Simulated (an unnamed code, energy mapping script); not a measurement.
# MnS in the zinc-blende structure: J from the energies of magnetic orders, part 2 of 3

Wanted: the magnetic order of MnS in the zinc-blende structure, its couplings and an estimate of its ordering temperature, by LDA+U (1.32 eV).

LDA with U = 1.32 eV on Mn d, ortho-atomic projectors; plane waves, U on orthogonalised atomic orbitals unless named otherwise, collinear spin, no spin–orbit coupling.

So far. Step 4 (Order 1: parallel, cell A of 4 atoms): The run ends ferromagnetic.

### Step 5. Compensated +− start in cell A (4 atoms)

This order reverses 6 of the 12 neighbours at 4.01 Å, 6 of the 6 neighbours at 5.67 Å and 12 of the 24 neighbours at 6.95 Å, counted for an average magnetic atom.

input.yaml reads:

```yaml
crystal:
  lattice:
    - [0.0, -2.836777444, -2.836777444]
    - [-2.836777444, 0.0, -2.836777444]
    - [2.836777444, 2.836777444, -5.673554888]
  atoms:
    - { symbol: Mn, position: [0.5, 0.5, 0.5], spin: 4.5 }
    - { symbol: Mn, position: [0.0, 0.0, 0.0], spin: -4.5 }
    - { symbol: S, position: [0.125, 0.125, 0.625] }
    - { symbol: S, position: [0.625, 0.625, 0.125] }
magnetization:
  spin_polarized: true
kpoints:
  mp_grid: { grid: [8, 8, 8] }
hamiltonian:
  xc: lda
  hubbard:
    sites:
      - { species: Mn, l: d, u_eff: 1.32 }
      - { site: 0, l: d, u_eff: 1.32, starting_ns: [{ spin: up, occupation_matrix: mn1_major }, { spin: down, occupation_matrix: mn1_minor }] }
      - { site: 1, l: d, u_eff: 1.32, starting_ns: [{ spin: up, occupation_matrix: mn1_minor }, { spin: down, occupation_matrix: mn1_major }] }
    projectors: ortho-atomic
    occupation_matrices:
      mn1_major:
        matrix:
          - [0.995, 0.0, 0.0, 0.0, 0.0]
          - [0.0, 0.991, 0.0, 0.0, 0.0]
          - [0.0, 0.0, 0.991, 0.0, 0.0]
          - [0.0, 0.0, 0.0, 0.995, 0.0]
          - [0.0, 0.0, 0.0, 0.0, 0.991]
      mn1_minor:
        matrix:
          - [0.036, 0.0, 0.0, 0.0, 0.0]
          - [0.0, 0.104, 0.0, 0.0, 0.0]
          - [0.0, 0.0, 0.104, 0.0, 0.0]
          - [0.0, 0.0, 0.0, 0.036, 0.0]
          - [0.0, 0.0, 0.0, 0.0, 0.104]
scf:
  occupations: { method: fermi_dirac, width: 0.05 }
output:
  eigenvalues: true
  write_density: true
  write_potential: true
  elf: true
  volumetric_format: npy
```

On the command line:

```
$ dft run input.yaml --threads 4 --pin off --max-ram 8192MiB --backend cpu --events-out ev --progress --plain --runs-dir out
```

Numbers of over 12 decimals in the logs are rounded to 6 here.

What it wrote:

```text
[...]
Crystal: 4 atoms, lattice volume = 91.314 Å³
Basis set: ecut = 420 eV, 1779 PW (Γ)
Bands: 31, of which v1, the nominal top of the filled ones, is band 21 counted from 1 (20 counted from 0)
Symmetry: 6 space group operations
[...]
k-points: 65 of 512 (time reversal used)
[...]
Starting moments: Σ|m| = 9 μB on 2 of 4 sites
Starting magnetic order: antiferromagnet; a translation exchanges its spin sublattices: spin-degenerate at every k-point
[...]
the translation (0.5, 0.5, 0.5) carries every atom to within crystal.symmetry.tolerance of an atom of its element with the starting moment reversed, but both spin channels are solved: the dense FFT box has an odd point count along it
SCF iter   1: F=—  HF=-9422.981687 eV  |F-HF|=—  |Δ(HF+E_count)|=         —  Δρ=5.46e-2 (↑5.46e-2 ↓5.46e-2)  dr2=1.07e1  dr2_m=1.42e-1  M=0.000 μB ∫|m|=8.647 μB  β_m=1.00  ethr=3.10e-3  ⟨swp⟩=5.5  Hψ=16101  notcnv=0  defer=4
[...]
spin=Collinear: Resta preconditioning applied to the charge; magnetization (m = ρ↑ − ρ↓) channel mixes plain (no charge-response kernel on spin).
SCF iter   2: F=—  HF=-9421.814176 eV  |F-HF|=—  |Δ(HF+E_count)|=    1.17e0  Δρ=2.23e-2 (↑2.23e-2 ↓2.23e-2)  dr2=5.96e-1  dr2_m=3.13e-1  M=-0.000 μB ∫|m|=9.272 μB  β_m=1.00  ethr=3.10e-3  ⟨swp⟩=3.0  Hψ=9506  notcnv=0  defer=240
[...]
SCF iter  12: F=-9421.575771 eV  HF=-9421.575771 eV  |F-HF|=8.65e-9  |Δ(HF+E_count)|=   2.84e-8  Δρ=2.73e-6 (↑2.73e-6 ↓1.53e-6)  dr2=1.38e-8  dr2_m=4.78e-10  M=-0.000 μB ∫|m|=9.365 μB  ethr=2.38e-10  ⟨swp⟩=3.4  Hψ=10891  notcnv=0
SCF 1 converged in 12 iterations: F = -9421.575771 eV  dr2 = 1.38e-8
[...]
SCF converged after 12 iterations
Magnetization: -0.0000 μB (21.0000 up, 21.0000 down)
Absolute magnetization: 9.3654 μB (∫|ρ↑−ρ↓|, with the PAW one-centre terms)
[...]
Per-site moments (μB) at R_I (Å): [(4.146882, 1.013398), (-4.146883, 1.013398), (0.053859, 1.013398), (-0.053852, 1.013398)]
Free energy (F): -9421.575771 eV
[...]
Internal energy: -9421.575771 eV  (E = F + TS)
E sigma→0 (E₀):  -9421.575771 eV
Entropy (-TS):   -0.000000 eV (-0.000 meV/atom)
Fermi energy:    6.684159 eV
[...]
--- Specified on-site occupations, and those of the state reported ---
  electrons in the specified blocks: 10.6940 specified, 10.8113 found
[...]
--- Band table (eV; the first three rows and the last of 130) ---
  k-point 0 ↑: bands = [... 17 lower, 3.8855, 5.2381, 6.0571, 6.0571, 7.7591, 7.9634, 7.9634, 8.9611, ... 6 higher]
  k-point 1 ↑: bands = [... 17 lower, 3.8766, 5.1703, 6.0567, 6.0567, 7.8818, 7.9711, 7.9711, 8.9535, ... 6 higher]
  k-point 2 ↑: bands = [... 17 lower, 3.8548, 5.0230, 6.0557, 6.0557, 7.9898, 7.9898, 8.1652, 8.9521, ... 6 higher]
  k-point 64 ↓: bands = [... 17 lower, 3.5149, 4.2628, 4.2821, 4.6755, 7.3675, 7.7797, 8.1393, 8.3155, ... 6 higher]
Occupation matrices written to <dir>
```

Run time: 12 s. Hardware: 4 threads of Arm Neoverse V2, shared host; peak memory 0.59 GiB.

Spin moment in the sphere by atom:

```csv
atom,spin moment in the sphere (μB)
Mn1,4.15
Mn2,-4.15
S3,0.05
S4,-0.05
```

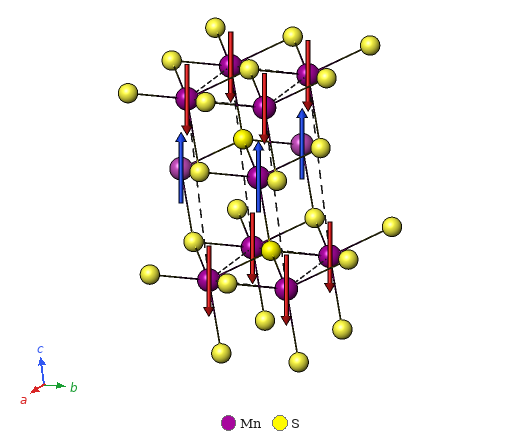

Spin moment in the sphere as arrows, the longest 4.15 μB. Up and down stand for the sign. Arrows give size and sign along the axis of quantisation, drawn up and down the page. The two directions have two colours. Some periodic images of atoms are drawn too.

The run ends antiferromagnetic, 146.21 meV a magnetic atom below the parallel order of its cell.

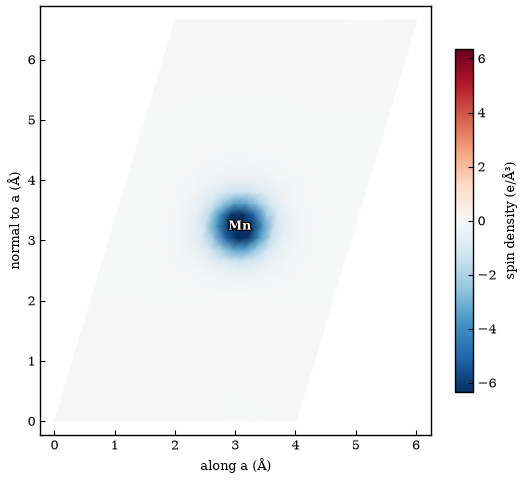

Spin density in the ac plane at fractional y = 0.000, with atoms of Mn within 0.2 Å of it. The map starts off the cell's origin, so that atoms lie inside it.

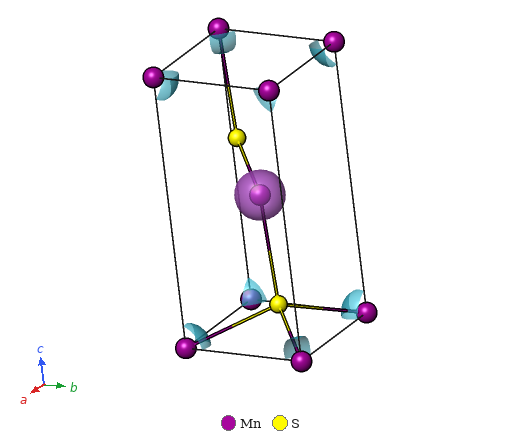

Surfaces of spin density = ±1.5 e/Å³, which hold about 50 % of the integral of its size. The two colours are the two signs. Bonds to atoms that aren't drawn are left out.

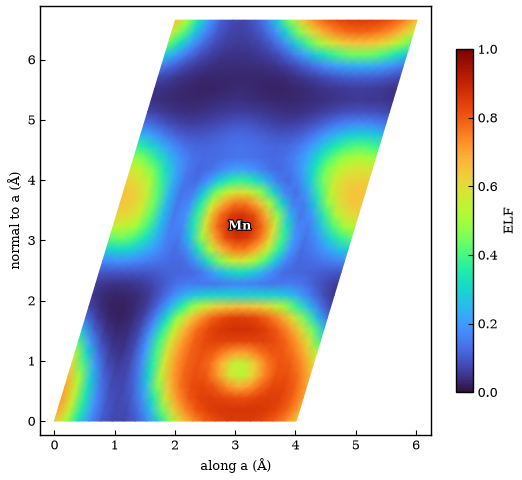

ELF in the ac plane at fractional y = 0.000, with atoms of Mn within 0.2 Å of it. It is the smooth field of the valence electrons, not physical close to the nuclei. The map starts off the cell's origin, so that atoms lie inside it.

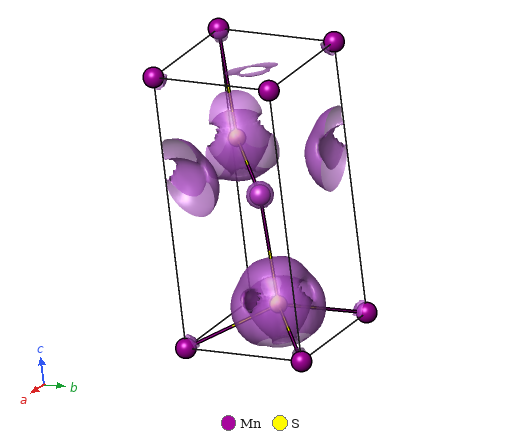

Surface of ELF = 0.82. Bonds to atoms that aren't drawn are left out.

### Step 6. Parallel start in cell B (4 atoms)

The parallel order again, as the reference for this cell.

This run holds the same structure in another cell (c 6.949 → 5.674 Å, α 73.2 → 90.0°, β 73.2 → 90.0°, γ 60.0 → 90.0°).

input.yaml reads:

```yaml
crystal:
  lattice:
    - [0.0, -2.836777444, -2.836777444]
    - [0.0, 2.836777444, -2.836777444]
    - [5.673554888, 0.0, 0.0]
  atoms:
    - { symbol: Mn, position: [0.5, 0.5, 0.5], spin: 4.5 }
    - { symbol: Mn, position: [0.0, 0.0, 0.0], spin: 4.5 }
    - { symbol: S, position: [0.0, 0.5, 0.75] }
    - { symbol: S, position: [0.5, 0.0, 0.25] }
magnetization:
  spin_polarized: true
kpoints:
  mp_grid: { grid: [7, 7, 5] }
hamiltonian:
  xc: lda
  hubbard:
    sites:
      - { species: Mn, l: d, u_eff: 1.32 }
      - { site: 0, l: d, u_eff: 1.32, starting_ns: [{ spin: up, occupation_matrix: mn1_major }, { spin: down, occupation_matrix: mn1_minor }] }
      - { site: 1, l: d, u_eff: 1.32, starting_ns: [{ spin: up, occupation_matrix: mn1_major }, { spin: down, occupation_matrix: mn1_minor }] }
    projectors: ortho-atomic
    occupation_matrices:
      mn1_major:
        matrix:
          - [0.995, 0.0, 0.0, 0.0, 0.0]
          - [0.0, 0.991, 0.0, 0.0, 0.0]
          - [0.0, 0.0, 0.991, 0.0, 0.0]
          - [0.0, 0.0, 0.0, 0.995, 0.0]
          - [0.0, 0.0, 0.0, 0.0, 0.991]
      mn1_minor:
        matrix:
          - [0.036, 0.0, 0.0, 0.0, 0.0]
          - [0.0, 0.104, 0.0, 0.0, 0.0]
          - [0.0, 0.0, 0.104, 0.0, 0.0]
          - [0.0, 0.0, 0.0, 0.036, 0.0]
          - [0.0, 0.0, 0.0, 0.0, 0.104]
scf:
  occupations: { method: fermi_dirac, width: 0.05 }
output:
  eigenvalues: true
```

What it wrote:

```text
[...]
Crystal: 4 atoms, lattice volume = 91.314 Å³
Basis set: ecut = 420 eV, 1787 PW (Γ)
Bands: 31, of which v1, the nominal top of the filled ones, is band 21 counted from 1 (20 counted from 0)
Symmetry: 16 space group operations
[...]
k-points: 30 of 245 (time reversal used)
[...]
Starting moments: Σ|m| = 9 μB on 2 of 4 sites
[...]
k-point 0 ↑: bands = [... 17 lower, 2.8497, 2.9085, 3.0423, 3.4992, 4.2682, 4.2682, 6.6769, 6.6769, ... 6 higher]
  k-point 1 ↑: bands = [... 17 lower, 2.8164, 2.8678, 3.0236, 3.9035, 4.5133, 4.5133, 6.0614, 6.4208, ... 6 higher]
  k-point 2 ↑: bands = [... 17 lower, 2.7395, 2.9155, 2.9750, 4.6110, 5.1006, 5.1006, 5.3310, 5.8078, ... 6 higher]
  k-point 29 ↓: bands = [... 17 lower, 7.0953, 7.6526, 7.6917, 8.1164, 8.1756, 8.4508, 8.4800, 8.8382, ... 6 higher]
Occupation matrices written to <dir>
[key lines of the parts left out:]
SCF converged after 12 iterations
Magnetization: 9.9952 μB (25.9976 up, 16.0024 down)
Free energy (F): -9421.283662 eV
Fermi energy:    6.769550 eV
```

It took 4.8 s on 4 threads; peak memory 0.42 GiB.

The run ends ferromagnetic. For each magnetic atom its energy differs from the parallel run of the first cell by 0.12 meV, an error that one common reference would have brought in.

### Step 7. Compensated +− start in cell B (4 atoms)

This order reverses 8 of the 12 neighbours at 4.01 Å, 0 of the 6 neighbours at 5.67 Å and 16 of the 24 neighbours at 6.95 Å, counted for an average magnetic atom.

input.yaml: that of step 6 with these lines changed.

```diff
@@ -7,3 +7,3 @@
     - { symbol: Mn, position: [0.5, 0.5, 0.5], spin: 4.5 }
-    - { symbol: Mn, position: [0.0, 0.0, 0.0], spin: 4.5 }
+    - { symbol: Mn, position: [0.0, 0.0, 0.0], spin: -4.5 }
     - { symbol: S, position: [0.0, 0.5, 0.75] }
@@ -20,3 +20,3 @@
       - { site: 0, l: d, u_eff: 1.32, starting_ns: [{ spin: up, occupation_matrix: mn1_major }, { spin: down, occupation_matrix: mn1_minor }] }
-      - { site: 1, l: d, u_eff: 1.32, starting_ns: [{ spin: up, occupation_matrix: mn1_major }, { spin: down, occupation_matrix: mn1_minor }] }
+      - { site: 1, l: d, u_eff: 1.32, starting_ns: [{ spin: up, occupation_matrix: mn1_minor }, { spin: down, occupation_matrix: mn1_major }] }
     projectors: ortho-atomic
```

What it wrote:

```text
[...]
Crystal: 4 atoms, lattice volume = 91.314 Å³
Basis set: ecut = 420 eV, 1787 PW (Γ)
Bands: 31, of which v1, the nominal top of the filled ones, is band 21 counted from 1 (20 counted from 0)
Symmetry: 8 space group operations
[...]
k-points: 30 of 245 (time reversal used)
[...]
Starting moments: Σ|m| = 9 μB on 2 of 4 sites
[...]
k-point 0 ↑: bands = [... 17 lower, 3.4300, 4.9814, 5.4946, 5.4946, 7.6187, 7.9066, 8.0290, 8.4118, ... 6 higher]
  k-point 1 ↑: bands = [... 17 lower, 3.4434, 4.8749, 5.5277, 5.5277, 7.7999, 7.9768, 8.0269, 8.8050, ... 6 higher]
  k-point 2 ↑: bands = [... 17 lower, 3.4640, 4.7611, 5.5849, 5.5849, 7.8868, 8.0236, 8.3920, 8.8781, ... 6 higher]
  k-point 29 ↓: bands = [... 17 lower, 3.5170, 3.8442, 4.0732, 4.2919, 7.6220, 7.6363, 8.1307, 8.1639, ... 6 higher]
Occupation matrices written to <dir>
[key lines of the parts left out:]
SCF converged after 12 iterations
Magnetization: 0.0000 μB (21.0000 up, 21.0000 down)
Free energy (F): -9421.661145 eV
Fermi energy:    6.518454 eV
```

It took 5.3 s on 4 threads; peak memory 0.43 GiB; 20 s of CPU time.

The run ends antiferromagnetic, 189.02 meV a magnetic atom below the parallel order of its cell.

### Step 8. Order 5: parallel, cell C of 6 atoms

A new cell needs its own zero of energy.

input.yaml reads:

```yaml
crystal:
  lattice:
    - [0.0, 2.836777444, 2.836777444]
    - [-2.836777444, 0.0, -2.836777444]
    - [-5.673554888, -5.673554888, 5.673554888]
  atoms:
    - { symbol: Mn, position: [0.0, 0.0, 0.0], spin: 4.5 }
    - { symbol: Mn, position: [0.333333333, 0.666666667, 0.666666667], spin: 4.5 }
    - { symbol: Mn, position: [0.666666667, 0.333333333, 0.333333333], spin: 4.5 }
    - { symbol: S, position: [0.333333333, 0.666666667, 0.916666667] }
    - { symbol: S, position: [0.666666667, 0.333333333, 0.583333333] }
    - { symbol: S, position: [0.0, 0.0, 0.25] }
magnetization:
  spin_polarized: true
kpoints:
  mp_grid: { grid: [8, 8, 3] }
hamiltonian:
  xc: lda
  hubbard:
    sites:
      - { species: Mn, l: d, u_eff: 1.32 }
      - { site: 0, l: d, u_eff: 1.32, starting_ns: [{ spin: up, occupation_matrix: mn1_major }, { spin: down, occupation_matrix: mn1_minor }] }
      - { site: 1, l: d, u_eff: 1.32, starting_ns: [{ spin: up, occupation_matrix: mn1_major }, { spin: down, occupation_matrix: mn1_minor }] }
      - { site: 2, l: d, u_eff: 1.32, starting_ns: [{ spin: up, occupation_matrix: mn1_major }, { spin: down, occupation_matrix: mn1_minor }] }
    projectors: ortho-atomic
    occupation_matrices:
      mn1_major:
        matrix:
          - [0.995, 0.0, 0.0, 0.0, 0.0]
          - [0.0, 0.991, 0.0, 0.0, 0.0]
          - [0.0, 0.0, 0.991, 0.0, 0.0]
          - [0.0, 0.0, 0.0, 0.995, 0.0]
          - [0.0, 0.0, 0.0, 0.0, 0.991]
      mn1_minor:
        matrix:
          - [0.036, 0.0, 0.0, 0.0, 0.0]
          - [0.0, 0.104, 0.0, 0.0, 0.0]
          - [0.0, 0.0, 0.104, 0.0, 0.0]
          - [0.0, 0.0, 0.0, 0.036, 0.0]
          - [0.0, 0.0, 0.0, 0.0, 0.104]
scf:
  occupations: { method: fermi_dirac, width: 0.05 }
output:
  eigenvalues: true
```

What it wrote:

```text
[...]
Crystal: 6 atoms, lattice volume = 136.971 Å³
Basis set: ecut = 420 eV, 2685 PW (Γ)
Bands: 46, of which v1, the nominal top of the filled ones, is band 32 counted from 1 (31 counted from 0)
Symmetry: 18 space group operations
[...]
k-points: 25 of 192 (time reversal used)
[...]
Starting moments: Σ|m| = 13.5 μB on 3 of 6 sites
[...]
k-point 0 ↑: bands = [... 28 lower, 2.8816, 2.8816, 3.8739, 3.8739, 5.9458, 5.9458, 5.9458, 5.9458, ... 10 higher]
  k-point 1 ↑: bands = [... 28 lower, 2.9338, 2.9338, 3.2540, 4.8503, 5.7283, 5.7283, 5.9171, 6.2698, ... 10 higher]
  k-point 2 ↑: bands = [... 28 lower, 2.9403, 2.9409, 3.8855, 3.8994, 5.2486, 5.5738, 5.6320, 5.8965, ... 10 higher]
  k-point 24 ↓: bands = [... 28 lower, 7.7119, 7.8174, 8.0384, 8.1063, 8.1457, 8.5052, 8.5090, 8.6592, ... 10 higher]
Occupation matrices written to <dir>
[key lines of the parts left out:]
SCF converged after 11 iterations
Magnetization: 14.9933 μB (38.9966 up, 24.0034 down)
Free energy (F): -14131.925666 eV
Fermi energy:    6.766700 eV
```

It took 8.4 s on 4 threads; peak memory 0.56 GiB; 32 s of CPU time.

The run ends ferromagnetic. For each magnetic atom its energy differs from the parallel run of the first cell by 0.05 meV, an error that one common reference would have brought in.

### Step 9. Order 6: uncompensated ++−, cell C of 6 atoms

This order reverses 4 of the 12 neighbours at 4.01 Å, 4 of the 6 neighbours at 5.67 Å and 12 of the 24 neighbours at 6.95 Å, counted for an average magnetic atom.

input.yaml: that of step 8 with these lines changed.

```diff
@@ -8,3 +8,3 @@
     - { symbol: Mn, position: [0.333333333, 0.666666667, 0.666666667], spin: 4.5 }
-    - { symbol: Mn, position: [0.666666667, 0.333333333, 0.333333333], spin: 4.5 }
+    - { symbol: Mn, position: [0.666666667, 0.333333333, 0.333333333], spin: -4.5 }
     - { symbol: S, position: [0.333333333, 0.666666667, 0.916666667] }
@@ -23,3 +23,3 @@
       - { site: 1, l: d, u_eff: 1.32, starting_ns: [{ spin: up, occupation_matrix: mn1_major }, { spin: down, occupation_matrix: mn1_minor }] }
-      - { site: 2, l: d, u_eff: 1.32, starting_ns: [{ spin: up, occupation_matrix: mn1_major }, { spin: down, occupation_matrix: mn1_minor }] }
+      - { site: 2, l: d, u_eff: 1.32, starting_ns: [{ spin: up, occupation_matrix: mn1_minor }, { spin: down, occupation_matrix: mn1_major }] }
     projectors: ortho-atomic
```

What it wrote:

```text
[...]
Crystal: 6 atoms, lattice volume = 136.971 Å³
Basis set: ecut = 420 eV, 2685 PW (Γ)
Bands: 46, of which v1, the nominal top of the filled ones, is band 32 counted from 1 (31 counted from 0)
Symmetry: 6 space group operations
[...]
k-points: 25 of 192 (time reversal used)
[...]
Starting moments: Σ|m| = 13.5 μB on 3 of 6 sites
[...]
k-point 0 ↑: bands = [... 28 lower, 3.9979, 5.8044, 5.8524, 5.8524, 6.3593, 6.3593, 7.6313, 8.0178, ... 10 higher]
  k-point 1 ↑: bands = [... 28 lower, 4.1487, 5.6034, 5.8508, 5.8508, 6.3538, 6.3538, 8.0192, 8.0243, ... 10 higher]
  k-point 2 ↑: bands = [... 28 lower, 4.0289, 5.3362, 5.6530, 5.6694, 5.8294, 6.2006, 7.8989, 8.0090, ... 10 higher]
  k-point 24 ↓: bands = [... 28 lower, 4.6001, 7.1682, 7.4335, 7.6597, 7.8016, 8.0026, 8.2261, 8.3595, ... 10 higher]
Occupation matrices written to <dir>
[key lines of the parts left out:]
SCF converged after 14 iterations
Magnetization: 4.9999 μB (34.0000 up, 29.0000 down)
Free energy (F): -14132.227159 eV
Fermi energy:    6.706342 eV
```

Wall time 12 s (4 threads); peak memory 0.58 GiB; 45 s of CPU time.

The run ends ferrimagnetic, 100.76 meV a magnetic atom below the parallel order of its cell.

(Continued in part 3 of 3.)

[Logs and program files are shortened in this print: banners, set-up blocks, solver, clock and traceback lines can be left out without a mark of their own.]

[Logs are printed without paths, hosts, clocks, repeated set-up lines and the standing remarks that a program may print on its own settings, such as how far it seeks lower states.]

[Hosts, paths, dates, database ids (printed as entryN), source tags and the programs' standing remarks are cut or masked in the printed files.]

[Where a cell is said to come from a database of computed structures, the database is the Materials Project.]
